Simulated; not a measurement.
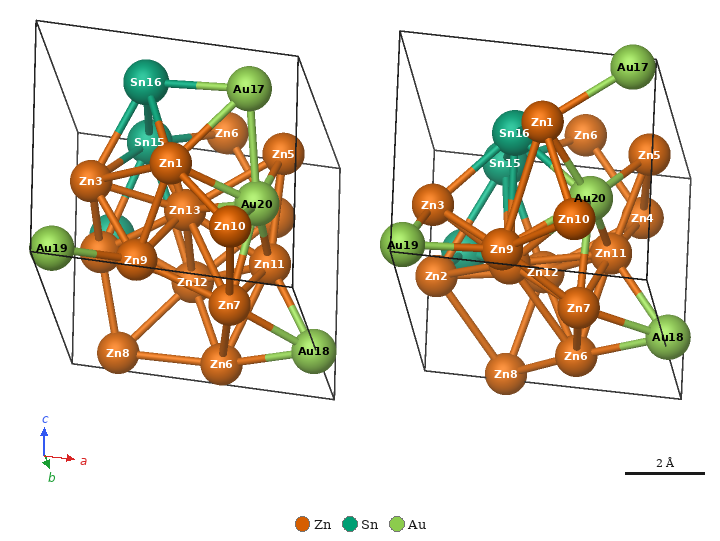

Two geometries of solid Zn13Sn3Au4 (a generated structure, set up in P1) (coarse preliminary run), drawn at one scale. One is the start of a relaxation, the other its converged end. Style: ball-and-stick. Shown: the cell of the calculation (origin shifted), from a free direction.

Theory: DFT PBE, scalar-relativistic, plane waves, PAW. Set-up: plane-wave cutoff 420 eV; k-point mesh 3 × 3 × 3; occupations gaussian; smearing width 0.1 eV; no spin polarisation; cell and atoms relaxed; force threshold 0.04 eV/Å; at most 25 steps.

### Which geometry has the lower energy?

The right one is the relaxed one. Case: elements placed on the bcc lattice with like neighbours, relaxed further on a centred mesh. Over 22 accepted moves (25 points after the start) the energy falls by 36.3 meV per atom. Largest force component: 0.14 eV/Å at the start, 0.021 eV/Å at the end. The pressure goes from 0.30 to −0.08 GPa. The line search rejected the trial steps at points 10, 21 of the run. The SCF was repeated once at an unchanged geometry on a basis and grid sized afresh for the cell, which shifted the energy by 0.1 meV per atom at most. A Zn atom moves most relative to the cell: 1.46 Å along [−2 1 −3]. By element the largest moves are Zn 1.46 Å, Sn 1.22 Å, Au 0.99 Å. The volume changes by −0.1 %, with a 6.708 → 6.543 Å (−2.5 %), b 8.356 → 8.815 Å (+5.5 %), c 6.752 → 6.496 Å (−3.8 %), α 80.3° → 79.5°, β 95.8° → 93.8°, γ 80.6° → 83.1°. Some distances before and after: Zn–Zn 4.550 → 2.871 Å, Zn–Zn 2.885 → 4.499 Å, Au–Zn 4.360 → 2.781 Å, Zn–Zn 4.506 → 2.975 Å. Bond angles that change, for instance: Zn–Sn–Sn 106.9° → 167.3°, Zn–Zn–Zn 106.7° → 164.7°, Zn–Zn–Zn 76.6° → 132.9°. The space group stays P1 (No. 1).

The PBE cell relaxation behind this (20 atoms in its input) took 6.3 min (wall time) on 4 threads of AMD EPYC 9R45 (Zen 5), with a peak memory of 1.9 GiB. Command: `dft run input.yaml --threads 4 --pin off --max-ram 9216MiB --backend cpu --events-out ev --progress --plain --runs-dir out`. The host was shared, so the time is rough. The program was a development build.
